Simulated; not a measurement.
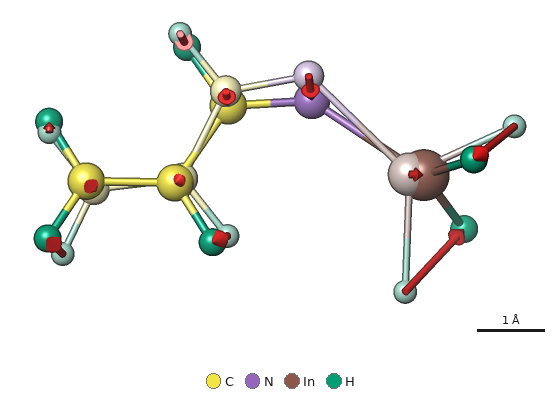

A relaxation of C3H6InN. The starting structure is drawn faded, the final one solid; red arrows show the displacements, at their true length. The two geometries are superimposed by the best rigid fit.

The picture is a ball-and-stick view, seen face on.

The start comes from GFN2-xTB.

Method: RKS PBE0-D4/def2-TZVP. (force threshold 0.005 eV/Å; at most 150 steps)

> Atoms of which element are displaced furthest, and by how much?

Hydrogen: up to 1.90 Å, against 0.57 Å for nitrogen.

> What did the optimiser do to the structure, and how much energy did it gain?

The atom that moves furthest after the best rigid fit is an H atom (1.90 Å). By element the largest moves are H 1.90 Å, N 0.57 Å, C 0.39 Å, In 0.23 Å. Among the contacts that change: In–N 2.104 → 2.029 Å, H–In 1.759 → 1.713 Å, H–In 1.722 → 1.713 Å, C–H 1.097 → 1.105 Å. Bond angles that change, for instance: N–In–H 132.1° → 115.0°, C–N–In 125.3° → 141.0°, H–In–H 116.8° → 129.1°. Among other motions, groups turn about In–N by about 90°. Over 24 accepted moves (25 points after the start) the energy falls by 0.225 eV. The largest force component goes from 0.65 to 0.0016 eV/Å. The line search rejected the trial step at point 17 of the run, counted from 0.

Cost: the PBE0-D4/def2-TZVP relaxation behind this (11 atoms in its input) took 1.7 min (wall time) on 4 threads of Arm Neoverse V1. Command: `dft run in.yaml --threads 4 --pin off --events-out ev --progress --plain --max-ram 10444MiB`. The host was shared, so the time is rough. The program was a development build.
